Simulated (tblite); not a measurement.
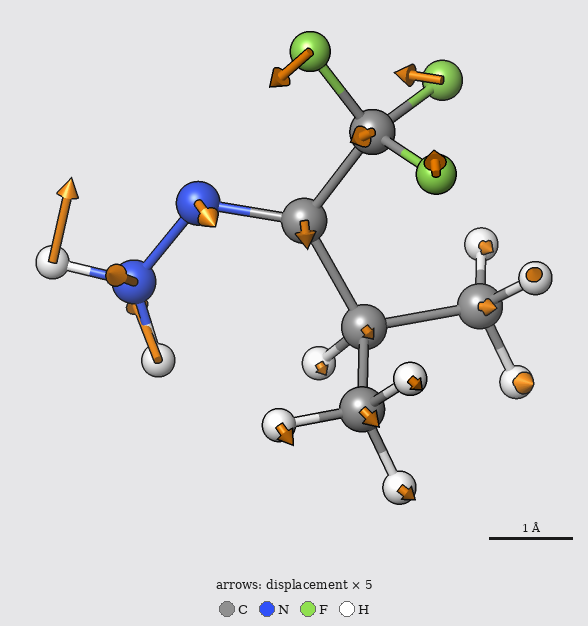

A relaxation of C₅H₉F₃N₂. The starting structure is drawn; orange arrows show the displacements, 5 times their true length. The two geometries are superimposed by the best rigid fit.

A ball-and-stick model, seen at a tilt.

Computed with tblite 0.8.0, GFN2-xTB geometry optimisation, gas phase. 

What happened in the run?

Answer. An H atom moves most after the best rigid fit: 0.26 Å. By element the largest moves are H 0.26 Å, N 0.18 Å, F 0.16 Å, C 0.09 Å. Near-neighbour distances that change, for instance: C–N 1.317 → 1.274 Å, C–C 1.542 → 1.513 Å, C–F 1.362 → 1.335 Å, N–N 1.345 → 1.321 Å. Among the angles between lasting bonds that change: N–C–C 118.8° → 113.5°, C–C–N 123.7° → 127.4°, C–N–N 120.7° → 124.4°. After 53 geometry steps the energy has fallen by 5.62 kcal/mol.

The GFN2-xTB geometry optimisation behind this (19 atoms in its input) needed 0.58 s of wall time on one thread of Arm Neoverse N1, with a peak memory of 0.18 GiB. The host was shared, so the time is rough.
